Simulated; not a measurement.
# Dielectric response of SrO (001) films, part 5 of 5

How well do thin rocksalt SrO (001) films screen a perpendicular field?

Plane-wave DFT, LDA, built-in PAW.

So far. Step 25 (Field on, atoms free, 16 atoms, units 8, field -0.05 …): The dipole is -0.0724 e·Å, and the gap on the mesh 2.684 eV. Step 26 (Response with the atoms relaxed, 16 atoms, units 8): The induced dipole is that of a conductor 19.68 Å thick.

## 29. The same run with other settings

This step: plane-wave DFT, LDA, built-in PAW.

System of this step: SrO (001), 3 units. The cell holds 6 atoms: 3 Sr and 3 O. Its edges and angles: a = 3.649 Å, b = 3.649 Å, c = 23.160 Å, α = 90.0°, β = 90.0°, γ = 90.0°. It derives from SrO (rocksalt SrO). Vacuum lies along c.

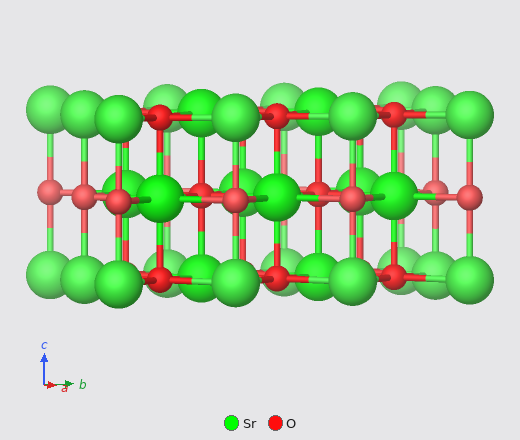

The cell of this step (strontium green, oxygen red). 1×2×1 cells are drawn. Some periodic images of atoms are drawn too.

An input spoilt on purpose, to show how the run answers: it repeats the earlier run at 0.1 V/Å, 3 units with efield.ramp_width from 0.06 to 0.9, and scf.max_iter set to 50.

Input file input.yaml:

```yaml
crystal:
  lattice:
    - [3.64867099, 0.0, 0.0]
    - [0.0, 3.64867099, 0.0]
    - [0.0, 0.0, 23.16]
  atoms:
    - { symbol: Sr, position: [0.5, 0.5, 0.393188395] }
    - { symbol: O, position: [0.0, 0.0, 0.3951562051] }
    - { symbol: Sr, position: [0.0, 0.0, 0.4999999973] }
    - { symbol: O, position: [0.5, 0.5, 0.500000001] }
    - { symbol: Sr, position: [0.5, 0.5, 0.6068116122] }
    - { symbol: O, position: [0.0, 0.0, 0.6048437894] }
kpoints:
  mp_grid: { grid: [8, 8, 1] }
hamiltonian:
  xc: lda
scf:
  occupations: { method: fixed }
  convergence: { dr2_threshold: 1.0e-10 }
  max_iter: 50
efield:
  axis: 3
  dipole_correction: true
  ramp_position: 0.97
  ramp_width: 0.9
  amplitude: 0.1
output:
  write_potential: true
  write_density: true
  volumetric_format: npy
```

On the command line:

```
$ dft run input.yaml --threads 4 --pin off --max-ram 12288MiB --backend cpu --events-out ev --progress --plain --runs-dir out
```

Numbers of over 12 decimals in the logs are rounded to 6 here.

The program printed:

```text
Engine: dft, aarch64-unknown-linux-gnu
Pseudopotentials: kind: paw
Pseudopotential: Sr, paw, valence charge 10, recommended cutoff 420 eV (normal), Sr.paw
Pseudopotential: O, paw, valence charge 6, recommended cutoff 420 eV (normal), O.paw
Functional definition: SPW92
  exchange = slater_x
  correlation = pw_c
Crystal: 6 atoms, lattice volume = 308.324 Å³
Basis set: ecut = 420 eV, 6053 PW (Γ)
Bands: 30, of which v1, the nominal top of the filled ones, is band 24 counted from 1 (23 counted from 0)
Symmetry: 8 space group operations
k-points: 15 of 64
Non-local potential: Sr, projectors of the file, l = 0: 3, l = 1: 2, l = 2: 2
Non-local potential: O, projectors of the file, l = 0: 2, l = 1: 2, l = 2: 1
PAW form: soft (Blöchl's): semilocal exchange-correlation on the pseudo side does not see the compensation charge
PAW frozen core: Sr, regenerated for the run's functional, and the local potential with it (the file was generated under x = pbe(κ = 0.804, μ = 0.219515), c = pbe(β = 0.066725))
PAW frozen core: O, regenerated for the run's functional, and the local potential with it (the file was generated under x = pbe(κ = 0.804, μ = 0.219515), c = pbe(β = 0.066725))
PAW one-centre angular grid: Sr, 110 points (default); XC on 64 Gauss nodes
PAW one-centre angular grid: O, 110 points (default); XC on 64 Gauss nodes
Initial density: superposition of atomic densities (neutral atoms: chi_scale 0, normalization atom, screened)
Initial wavefunctions: pseudopotential atomic-orbital guess
Functional: x = slater, c = lda
Error: efield: ion 0 (Sr) at fractional coordinate 0.3932 along the field axis lies inside the sawtooth ramp with 2 of the planes that the density is read on at each end, [0.9575, 0.8825] — the ramp must sit in vacuum (an ion there feels the fictitious reversed slope); set or move the ramp (efield.ramp_position / ramp_width) or move the geometry
```

Run time: 0.18 s. Hardware: 4 threads of Arm Neoverse V1, shared host; peak memory 0.26 GiB.

The program refused the input before any cycle.

The program's message: “Error: efield: ion 0 (Sr) at fractional coordinate 0.3932 along the field axis lies inside the sawtooth ramp with 2 of the planes that the density is read on at each end, [0.9575, 0.8825] — the ramp m …”

The fault put into the input: a ramp so wide that it reaches the atoms.

## 30. Varying the input

An input spoilt on purpose, to show how the run answers: it repeats the earlier run at 0.1 V/Å, 3 units with efield.ramp_position from 0.97 to 0.475, and scf.max_iter set to 50.

Edit input.yaml of step 29 so:

```diff
@@ -23,4 +23,4 @@
   dipole_correction: true
-  ramp_position: 0.97
-  ramp_width: 0.9
+  ramp_position: 0.475
+  ramp_width: 0.06
   amplitude: 0.1
```

The program printed:

```text
Engine: dft, aarch64-unknown-linux-gnu
Pseudopotentials: kind: paw
Pseudopotential: Sr, paw, valence charge 10, recommended cutoff 420 eV (normal), Sr.paw
Pseudopotential: O, paw, valence charge 6, recommended cutoff 420 eV (normal), O.paw
Functional definition: SPW92
  exchange = slater_x
  correlation = pw_c
Crystal: 6 atoms, lattice volume = 308.324 Å³
Basis set: ecut = 420 eV, 6053 PW (Γ)
Bands: 30, of which v1, the nominal top of the filled ones, is band 24 counted from 1 (23 counted from 0)
Symmetry: 8 space group operations
k-points: 15 of 64
Non-local potential: Sr, projectors of the file, l = 0: 3, l = 1: 2, l = 2: 2
Non-local potential: O, projectors of the file, l = 0: 2, l = 1: 2, l = 2: 1
PAW form: soft (Blöchl's): semilocal exchange-correlation on the pseudo side does not see the compensation charge
PAW frozen core: Sr, regenerated for the run's functional, and the local potential with it (the file was generated under x = pbe(κ = 0.804, μ = 0.219515), c = pbe(β = 0.066725))
PAW frozen core: O, regenerated for the run's functional, and the local potential with it (the file was generated under x = pbe(κ = 0.804, μ = 0.219515), c = pbe(β = 0.066725))
PAW one-centre angular grid: Sr, 110 points (default); XC on 64 Gauss nodes
PAW one-centre angular grid: O, 110 points (default); XC on 64 Gauss nodes
Initial density: superposition of atomic densities (neutral atoms: chi_scale 0, normalization atom, screened)
Initial wavefunctions: pseudopotential atomic-orbital guess
Functional: x = slater, c = lda
Error: efield: ion 2 (Sr) at fractional coordinate 0.5000 along the field axis lies inside the sawtooth ramp with 2 of the planes that the density is read on at each end, [0.4625, 0.5475] — the ramp must sit in vacuum (an ion there feels the fictitious reversed slope); set or move the ramp (efield.ramp_position / ramp_width) or move the geometry
```

It took 0.18 s on 4 threads; peak memory 0.26 GiB.

The input was rejected at the start.

The program's message: “Error: efield: ion 2 (Sr) at fractional coordinate 0.5000 along the field axis lies inside the sawtooth ramp with 2 of the planes that the density is read on at each end, [0.4625, 0.5475] — the ramp m …”

The fault put into the input: the ramp among the atoms.

## 31. What came out

- electronic ε from the thickness series: 3.90
- static ε from the thickness series: 14.1
- local electronic ε, middle of 8 units: 3.88

**Reading.** The films give an electronic ε of 3.90 and a static ε of 14.1. The slope of the series and the field inside the thickest film give 3.90 and 3.88, in agreement. Ions raise ε from 3.90 to 14.1. The in-plane lattice constants are held at typed bulk values. Semilocal functionals tend to overestimate the electronic ε a little.

[Logs are printed without paths, hosts, clocks, repeated set-up lines and the standing remarks that a program may print on its own settings, such as how far it seeks lower states.]

[Hosts, paths, dates, database ids (printed as entryN), source tags and the programs' standing remarks are cut or masked in the printed files.]

[Maps of the electrostatic potential energy from the program leave out the sawtooth potential of an applied field or a dipole correction, so their vacuum need not be flat; planar profiles and work functions include it.]
